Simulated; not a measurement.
YSi2: geometry relaxation

YSi2 (3 atoms in the cell), computed with DFT BLYP, scalar-relativistic, plane waves, PAW, no spin polarisation.

It belongs to a series of runs on one base structure; here: volume 19.162 Å³/atom. Figures and captions count atoms from 1; the log counts them from 0 in places.

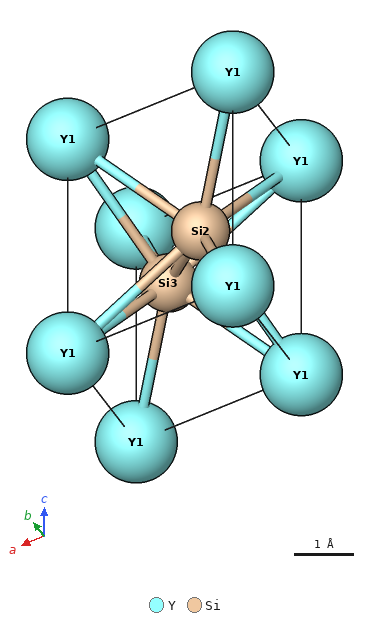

The input geometry (ball-and-stick view of the cell of the calculation, seen at an oblique angle; atoms are numbered from 1 in the order of the input). An atom can appear more than once, as a periodic image.

**Input file**
```yaml
crystal:
  lattice:
    - [4.0979245069, 0.0, 0.0]
    - [-2.0489622535, 3.5489067258, 0.0]
    - [0.0, 0.0, 3.9528142207]
  atoms:
    - { symbol: "Y", position: [0.0, 0.0, 0.0] }
    - { symbol: Si, position: [0.3333333333, 0.6666666667, 0.5] }
    - { symbol: Si, position: [0.6666666667, 0.3333333333, 0.5] }
basis:
  ecutwfc: 420
  ecutrho_ratio: 4
kpoints:
  mp_grid: { grid: [8, 8, 6] }
hamiltonian:
  xc: blyp
scf:
  occupations: { method: gaussian, width: 0.05 }
output:
  forces: true
  stress: true
  eigenvalues: true
relax:
  f_tol: 0.04
  max_steps: 40
  cell: { stress_tol: 0.4, fix: [volume] }
```

Hardware: 4 threads of Arm Neoverse V1, 24 GiB of memory available, shared host.

Launch command:
```bash
dft run input.yaml --threads 4 --pin off --max-ram 8192MiB --backend cpu --events-out ev --progress --plain --runs-dir out
```

**What the program printed**
```
Engine: dft, aarch64-unknown-linux-gnu
Pseudopotentials: kind: paw
Pseudopotential: Y, paw, valence charge 11, recommended cutoff 420 eV (normal), Y.paw
Pseudopotential: Si, paw, valence charge 4, recommended cutoff 420 eV (normal), Si.paw
Functional definition: BLYP
  parameter beta = 0.0042
  parameter a = 0.04918
  parameter b = 0.132
  parameter c = 0.2533
  parameter d = 0.349
  exchange = b88_x(beta = beta)
  correlation = lyp_c(a = a, b = b, c = c, d = d)
Crystal: 3 atoms, lattice volume = 57.486 Å³
Basis set: ecut = 420 eV, 1117 PW (Γ), exchange–correlation on 60×60×54 points (8 copies of the dense FFT grid, shifted against one another)
Bands: 14, of which v1, the nominal top of the filled ones, is band 10 counted from 1 (9 counted from 0)
Symmetry: 24 space group operations
Space group: P6/mmm (ITA 191), of the structure as read, at distance tolerance 3.9e-5 Å
k-points: 40 of 384
Non-local potential: Y, projectors of the file, l = 0: 3, l = 1: 2, l = 2: 2, l = 3: 1
Non-local potential: Si, projectors of the file, l = 0: 2, l = 1: 2, l = 2: 2
PAW form: soft (Blöchl's): semilocal exchange-correlation on the pseudo side does not see the compensation charge
PAW frozen core: Y, regenerated for the run's functional, and the local potential with it (the file was generated under x = pbe(κ = 0.804, μ = 0.2195149727645171), c = pbe(β = 0.06672455060314922))
PAW frozen core: Si, regenerated for the run's functional, and the local potential with it (the file was generated under x = pbe(κ = 0.804, μ = 0.2195149727645171), c = pbe(β = 0.06672455060314922))
PAW one-centre angular grid: Y, 590 points (default); XC on 64 Gauss nodes
PAW one-centre angular grid: Si, 110 points (default); XC on 64 Gauss nodes
Initial density: superposition of atomic densities (neutral atoms: chi_scale 0, normalization atom), corrected by the library's trained network
Initial wavefunctions: pseudopotential atomic-orbital guess
Functional: x = b88, c = lyp
SCF iter   1: F=—  HF=-5141.079320 eV  |F-HF|=—  |Δ(HF+E_count)|=         —  Δρ=8.03e-3  dr2=7.19e-2  ethr=1.77e-3  ⟨swp⟩=5.3  Hψ=3328  notcnv=0
preconditioner: auto → none  [insulator: Δε(μ)=0.055 eV  Ē_g=7.310 eV  σ=0.050 eV  W_gap=0.56  n_scr=8 (ndim 8)  ℏωp=16.2 eV  f_vac=0.000  D(μ)=2.79/eV (n_scr^D=20)  ε∞_Penn≈5.9]
SCF iter   2: F=—  HF=-5141.057739 eV  |F-HF|=—  |Δ(HF+E_count)|=   2.16e-2  Δρ=2.70e-3  dr2=8.34e-3  ethr=3.78e-4  ⟨swp⟩=2.6  Hψ=1230  notcnv=0  defer=10
SCF iter   3: F=—  HF=-5141.055534 eV  |F-HF|=—  |Δ(HF+E_count)|=   2.21e-3  Δρ=1.21e-3  dr2=1.09e-3  ethr=4.39e-5  ⟨swp⟩=2.0  Hψ=1050  notcnv=0  defer=11
SCF iter   4: F=—  HF=-5141.055460 eV  |F-HF|=—  |Δ(HF+E_count)|=   7.33e-5  Δρ=5.50e-4  dr2=2.15e-4  ethr=5.74e-6  ⟨swp⟩=1.6  Hψ=679  notcnv=0  defer=11
SCF iter   5: F=—  HF=-5141.055460 eV  |F-HF|=—  |Δ(HF+E_count)|=   1.18e-7  Δρ=1.29e-4  dr2=1.05e-5  ethr=1.13e-6  ⟨swp⟩=2.4  Hψ=751  notcnv=0  defer=11
SCF iter   6: F=—  HF=-5141.055469 eV  |F-HF|=—  |Δ(HF+E_count)|=   9.14e-6  Δρ=1.95e-5  dr2=1.57e-7  ethr=5.50e-8  ⟨swp⟩=2.0  Hψ=770  notcnv=0  defer=11
SCF iter   7: F=-5141.055470 eV  HF=-5141.055470 eV  |F-HF|=9.12e-10  |Δ(HF+E_count)|=   1.93e-7  Δρ=1.47e-6  dr2=1.39e-9  ethr=5.26e-10  ⟨swp⟩=5.9  Hψ=2639  notcnv=0
SCF 1 converged in 7 iterations: F = -5141.055470 eV  dr2 = 1.39e-9
  greatest PAW one-centre occupation: 0.993 electrons in one spin orbital (limit 2), on the Y atom at site 0 (counted from 0), in its partial waves of l = 0
relax step   1: F+E_penalty+E_count = -5141.05546954 eV  Δ(F+E_penalty+E_count) = +0.000e0 eV  max|allowed force component| = 5.304e-16 eV/Å  Δτ_max = 0.0000 Å  P = +4.717 GPa  Ω = 57.486 Å³  fix = [volume]  reactions: volume +4.717 GPa  (7 SCF iters, dr2 threshold 1.00e-7 eV, accepted)
Initial density: handed on by an earlier stage of this run
Initial wavefunctions: those handed on with the density
iter 1 solved again at ethr=1.39e-6 eV; its pass at ethr=3.10e-3 eV (dr2=2.64e-4 eV) is discarded
SCF iter   1: F=—  HF=-5141.056954 eV  |F-HF|=—  |Δ(HF+E_count)|=         —  Δρ=5.71e-4  dr2=3.06e-4  ethr=1.39e-6  ⟨swp⟩=2.0  Hψ=3757  notcnv=0
preconditioner: auto → none  [metal: Δε(μ)=0.016 eV  Ē_g=7.248 eV  σ=0.050 eV  W_gap=0.18  n_scr=8 (ndim 8)  ℏωp=16.2 eV  f_vac=0.000  D(μ)=3.86/eV (n_scr^D=40)]
SCF iter   2: F=—  HF=-5141.056872 eV  |F-HF|=—  |Δ(HF+E_count)|=   8.13e-5  Δρ=1.93e-4  dr2=1.80e-5  ethr=1.39e-6  ⟨swp⟩=2.4  Hψ=812  notcnv=0
SCF iter   3: F=—  HF=-5141.056885 eV  |F-HF|=—  |Δ(HF+E_count)|=   1.21e-5  Δρ=7.85e-5  dr2=3.29e-6  ethr=9.48e-8  ⟨swp⟩=2.5  Hψ=883  notcnv=0
SCF iter   4: F=—  HF=-5141.056885 eV  |F-HF|=—  |Δ(HF+E_count)|=   5.62e-7  Δρ=3.10e-5  dr2=8.81e-7  ethr=1.73e-8  ⟨swp⟩=2.0  Hψ=782  notcnv=0
SCF iter   5: F=-5141.056885 eV  HF=-5141.056885 eV  |F-HF|=6.38e-9  |Δ(HF+E_count)|=   6.93e-8  Δρ=4.84e-6  dr2=1.13e-8  ethr=1.58e-9  ⟨swp⟩=5.0  Hψ=2474  notcnv=0
SCF 2 converged in 5 iterations: F = -5141.056885 eV  dr2 = 1.13e-8
relax step   2: F+E_penalty+E_count = -5141.05688507 eV  Δ(F+E_penalty+E_count) = -1.416e-3 eV  max|allowed force component| = 6.168e-16 eV/Å  Δτ_max = 0.0000 Å  P = +4.735 GPa  Ω = 57.486 Å³  energy of the carried Pulay correction = -1.371e-6 eV  fix = [volume]  reactions: volume +4.735 GPa  (5 SCF iters, dr2 threshold 3.00e-7 eV, accepted)
iter 1 solved again at ethr=7.37e-6 eV; its pass at ethr=3.10e-3 eV (dr2=1.40e-3 eV) is discarded
SCF iter   1: F=—  HF=-5141.058978 eV  |F-HF|=—  |Δ(HF+E_count)|=         —  Δρ=1.22e-3  dr2=1.36e-3  ethr=7.37e-6  ⟨swp⟩=2.0  Hψ=3779  notcnv=0
preconditioner: auto → none  [metal: Δε(μ)=0.049 eV  Ē_g=7.268 eV  σ=0.050 eV  W_gap=0.46  n_scr=8 (ndim 8)  ℏωp=16.2 eV  f_vac=0.000  D(μ)=2.76/eV (n_scr^D=20)]
SCF iter   2: F=—  HF=-5141.058616 eV  |F-HF|=—  |Δ(HF+E_count)|=   3.63e-4  Δρ=4.48e-4  dr2=1.00e-4  ethr=7.18e-6  ⟨swp⟩=2.7  Hψ=846  notcnv=0
SCF iter   3: F=—  HF=-5141.058639 eV  |F-HF|=—  |Δ(HF+E_count)|=   2.36e-5  Δρ=1.39e-4  dr2=7.65e-6  ethr=5.26e-7  ⟨swp⟩=1.8  Hψ=634  notcnv=0
SCF iter   4: F=—  HF=-5141.058643 eV  |F-HF|=—  |Δ(HF+E_count)|=   3.20e-6  Δρ=1.61e-5  dr2=3.29e-7  ethr=4.03e-8  ⟨swp⟩=2.2  Hψ=711  notcnv=0
SCF iter   5: F=-5141.058643 eV  HF=-5141.058643 eV  |F-HF|=8.46e-8  |Δ(HF+E_count)|=   2.62e-9  Δρ=9.25e-6  dr2=1.12e-7  ethr=1.58e-9  ⟨swp⟩=5.0  Hψ=2442  notcnv=0
SCF 3 converged in 5 iterations: F = -5141.058643 eV  dr2 = 1.12e-7
relax step   3: F+E_penalty+E_count = -5141.05864256 eV  Δ(F+E_penalty+E_count) = -1.757e-3 eV  max|allowed force component| = 4.811e-16 eV/Å  Δτ_max = 0.0000 Å  P = +4.717 GPa  Ω = 57.486 Å³  energy of the carried Pulay correction = -4.388e-6 eV  fix = [volume]  reactions: volume +4.717 GPa  (5 SCF iters, dr2 threshold 3.00e-7 eV, accepted)
Initial wavefunctions: pseudopotential atomic-orbital guess (no wavefunctions were taken with the density)
iter 1 solved again at ethr=6.56e-8 eV; its pass at ethr=3.10e-3 eV (dr2=1.25e-5 eV) is discarded
SCF iter   1: F=—  HF=-5141.058646 eV  |F-HF|=—  |Δ(HF+E_count)|=         —  Δρ=1.95e-5  dr2=1.23e-7  ethr=6.56e-8  ⟨swp⟩=3.0  Hψ=4982  notcnv=0
preconditioner: auto → none  [metal: Δε(μ)=0.054 eV  Ē_g=7.266 eV  σ=0.050 eV  W_gap=0.50  n_scr=8 (ndim 8)  ℏωp=16.2 eV  f_vac=0.000  D(μ)=2.76/eV (n_scr^D=20)]
SCF iter   2: F=—  HF=-5141.058666 eV  |F-HF|=—  |Δ(HF+E_count)|=   1.97e-5  Δρ=9.49e-6  dr2=2.47e-8  ethr=6.48e-10  ⟨swp⟩=2.3  Hψ=852  notcnv=0
SCF iter   3: F=—  HF=-5141.058666 eV  |F-HF|=—  |Δ(HF+E_count)|=   9.79e-8  Δρ=6.17e-6  dr2=2.94e-9  ethr=1.30e-10  ⟨swp⟩=2.1  Hψ=773  notcnv=0
SCF iter   4: F=-5141.058666 eV  HF=-5141.058666 eV  |F-HF|=8.15e-10  |Δ(HF+E_count)|=   9.27e-8  Δρ=6.28e-7  dr2=5.18e-11  ethr=1.01e-11  ⟨swp⟩=4.7  Hψ=2165  notcnv=0
SCF 4 converged in 4 iterations: F = -5141.058666 eV  dr2 = 5.18e-11
relax step   4: F+E_penalty+E_count = -5141.05866576 eV  Δ(F+E_penalty+E_count) = -2.320e-5 eV  max|allowed force component| = 4.441e-16 eV/Å  Δτ_max = 0.0000 Å  P = +4.719 GPa  Ω = 57.486 Å³  fix = [volume]  reactions: volume +4.719 GPa  stress off target by 1.34e-2 GPa on what of the cell is left free  SCF on the basis re-selected at this cell (its energy is not comparable with the rows above)  (4 SCF iters)
```

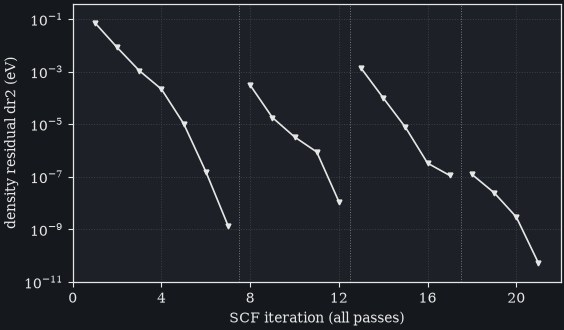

Convergence of the self-consistent field: density residual dr2 against the SCF iteration. The dotted lines part the SCF passes of the relaxation: geometry steps, rejected trials and re-solves on a re-selected basis. The passes take 7, 5, 5 and 4 iterations.

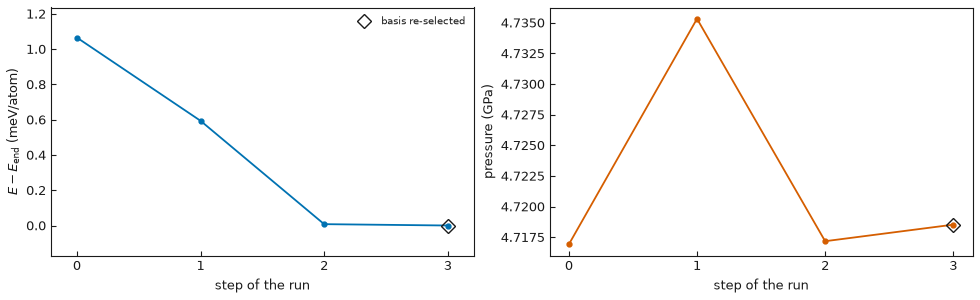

Progress of the relaxation, step by step (the first geometry is step 0 here and step 1 in the log).

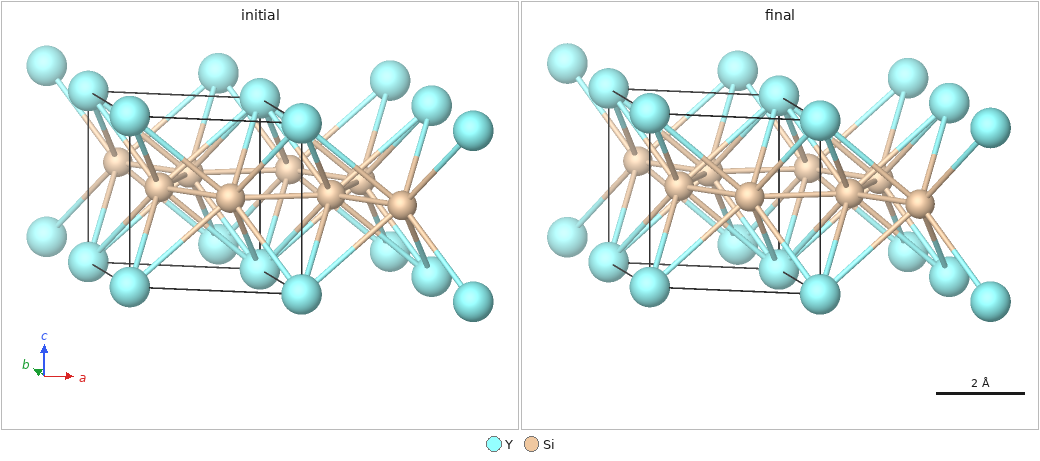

Before (left) and after (right) the relaxation, at one scale (ball-and-stick view of the cell of the calculation, repeated 2 × 2 × 1, seen slightly off an axis). After 2 geometry steps the energy has fallen by 1.1 meV per atom. All forces vanish by symmetry, so only the cell relaxes. The pressure goes from 4.72 to 4.72 GPa. No atom moves by more than 0.005 Å relative to the cell. The drawn cell changes at constant volume: a = b 4.098 → 4.066 Å (−0.8 %), c 3.953 → 4.015 Å (+1.6 %). Among the contacts that change: Si2–Si3 2.366 → 2.347 Å, Y1–Si2 3.083 → 3.089 Å. The space group stays P6/mmm (No. 191). A last SCF at the same geometry on a re-selected plane-wave basis shifts the energy by next to nothing (0.0 meV per atom). (Atoms are counted from 1 in the order of the input.)

```
basis re-selected at this cell: Δ(F+E_penalty+E_count) = -2.320e-5 eV, ΔP = +0.001 GPa vs the last step (what re-selecting the basis moved, of the pressure what is left beyond the Pulay correction that the steps carried, after the strain that the cell walked since its last selection, with what the two solves' SCF thresholds leave and, on support functions, any second-order correction that the steps lacked; it is no measure of the basis error at this ecutwfc). This SCF's stress stands 1.34e-2 GPa from its target on what of the cell is left free (relax.cell.stress_tol is 4.00e-1 GPa) and its largest allowed force component is 4.44e-16 eV/Å (relax.f_tol is 4.00e-2 eV/Å): within both
SCF converged after 4 iterations
Free energy (F): -5141.058666 eV
Harris-Foulkes:  -5141.058666 eV  (|F-HF|=8.15e-10)
Internal energy: -5141.055218 eV  (E = F + TS)
E sigma→0 (E₀):  -5141.056942 eV
Entropy (-TS):   -0.003448 eV (-1.149 meV/atom)
Fermi energy:    11.390924 eV
--- Per-component energies (eV) ---
  E_band       = -60.928286
  E_kinetic    = 391.565238
  E_local      = -610.863206  (includes V_loc(G=0)·N_el)
  E_nonlocal   = 104.162357
  E_hartree    = 201.419031
  E_xc         = -281.514117
  E_vxc        = -289.401755  (∫ρ·V_xc dr)
  E_paw        = -3875.898498  (= ΣΔE_a)
  E_vpaw       = -59.228983  (= ΣTr[D̂ρ^β])
  E_aug_tail   = 0.000015  (compensation charges beyond the density's cutoff)
  E_ewald      = -1070.032511
  E_core_change = 0.106473  (= ΣΔE_core)
  E_smearing   = -0.003448  (= −TS)
  E_closure    = 0.000000  (closes the sum)
  Σ components = -5141.058666   (vs F -5141.058666, Δ=0.00e0)
--- Forces (eV/Å), atoms counted from 1 ---
  atom   1  Y      0.00000000    -0.00000000     0.00000000
  atom   2  Si    -0.00000000    -0.00000000    -0.00000000
  atom   3  Si     0.00000000     0.00000000     0.00000000
  max |Σ_I F_I| component: 5.55e-17 eV/Å
--- Stress (GPa, compression-positive) ---
        4.725220      -0.000000      -0.000000
       -0.000000       4.725220      -0.000000
       -0.000000      -0.000000       4.705128
  P = ⅓ Tr σ = 4.7185 GPa (47.185 kbar)
--- Band table (eV; the first three rows and the last of 40) ---
  k-point 0: bands = ["-31.5446", "-11.5380", "-11.5068", "-11.5068", "-0.7070", "8.0375", "8.0375", "9.0970", "10.1228", "10.1321", "12.5467", "12.5467", "13.8164", "13.8164"]
  k-point 1: bands = ["-31.5431", "-11.5775", "-11.5034", "-11.5034", "-0.5066", "7.6654", "8.1964", "8.1964", "10.3070", "11.4617", "11.5646", "11.5646", "14.0127", "14.0127"]
  k-point 2: bands = ["-31.5401", "-11.6550", "-11.4967", "-11.4967", "-0.0483", "6.1453", "8.5937", "8.5937", "10.6734", "10.6734", "10.7518", "12.6696", "12.6696", "13.1852"]
  k-point 39: bands = ["-31.5290", "-11.6355", "-11.6102", "-11.5716", "2.0181", "2.8884", "6.5111", "8.3850", "8.5232", "13.0236", "13.1501", "14.6149", "15.1627", "15.2409"]
--- Relaxed structure (3 steps of the walk, 3 accepted, 1 SCFs on fresh bases) ---
  F+E_penalty+E_count = -5141.05866576 eV   max|allowed force component| = 4.441e-16 eV/Å   (the final SCF, on the basis selected at the relaxed cell)
  cell:  # Å, volume = 57.4864 Å³
    - [4.065853053816818, 2.8641506229474298e-11, 7.157326615316291e-34]
    - [-2.0329265269332137, 3.5211320326455824, -5.2020607694312425e-34]
    - [6.903880825402615e-34, -1.8081592637959235e-34, 4.015419772355574]
  atoms:
    - { symbol: Y, position: [-2.9412652050995606e-35, 3.01490335727049e-34, -1.723339587350767e-35] }
    - { symbol: Si, position: [0.3333333333333334, 0.6666666666666667, 0.49999999999999994] }
    - { symbol: Si, position: [0.6666666666666666, 0.33333333333333337, 0.49999999999999994] }
```

**Trajectory as extended XYZ (Å, eV, eV/Å), 4 frames, from step=1 to step=4**
```
3
Lattice="4.0979 0.0000 0.0000 -2.0490 3.5489 0.0000 0.0000 0.0000 3.9528" Properties=species:S:1:pos:R:3:forces:R:3 step=1 energy=-5141.05547 pressure_GPa=4.72
Y     0.0000    0.0000    0.0000    0.0000   0.0000   0.0000
Si    0.0000    2.3659    1.9764    0.0000   0.0000   0.0000
Si    2.0490    1.1830    1.9764    0.0000   0.0000   0.0000
3
Lattice="4.0878 0.0000 0.0000 -2.0439 3.5402 0.0000 0.0000 0.0000 3.9724" Properties=species:S:1:pos:R:3:forces:R:3 step=2 energy=-5141.05688 pressure_GPa=4.74
Y     0.0000    0.0000    0.0000    0.0000   0.0000   0.0000
Si    0.0000    2.3601    1.9862    0.0000   0.0000   0.0000
Si    2.0439    1.1801    1.9862    0.0000   0.0000   0.0000
3
Lattice="4.0659 0.0000 0.0000 -2.0329 3.5211 0.0000 0.0000 0.0000 4.0154" Properties=species:S:1:pos:R:3:forces:R:3 step=3 energy=-5141.05864 pressure_GPa=4.72
Y     0.0000    0.0000    0.0000    0.0000   0.0000   0.0000
Si    0.0000    2.3474    2.0077    0.0000   0.0000   0.0000
Si    2.0329    1.1737    2.0077    0.0000   0.0000   0.0000
3
Lattice="4.0659 0.0000 0.0000 -2.0329 3.5211 0.0000 0.0000 0.0000 4.0154" Properties=species:S:1:pos:R:3:forces:R:3 step=4 energy=-5141.05867 pressure_GPa=4.72
Y     0.0000    0.0000    0.0000    0.0000   0.0000   0.0000
Si    0.0000    2.3474    2.0077    0.0000   0.0000   0.0000
Si    2.0329    1.1737    2.0077    0.0000   0.0000   0.0000
```

**Summary**

- outcome: converged
- space group (tolerance 0.01 Å): P6/mmm (191)
- electrons treated: 19
- free energy: −5141.0587 eV
- Fermi energy: 11.391 eV
- gap on the k-point mesh: none (metallic)
- pressure: 4.72 GPa
- final volume: 57.49 Å³
- largest force (length of the vector) at the end: under 0.001 eV/Å
- final cell: a = 4.066 Å, b = 4.066 Å, c = 4.015 Å, α = 90.00°, β = 90.00°, γ = 120.00°
- wall time: 2.6 s (CPU time 8.8 s)
- peak memory: 0.37 GiB
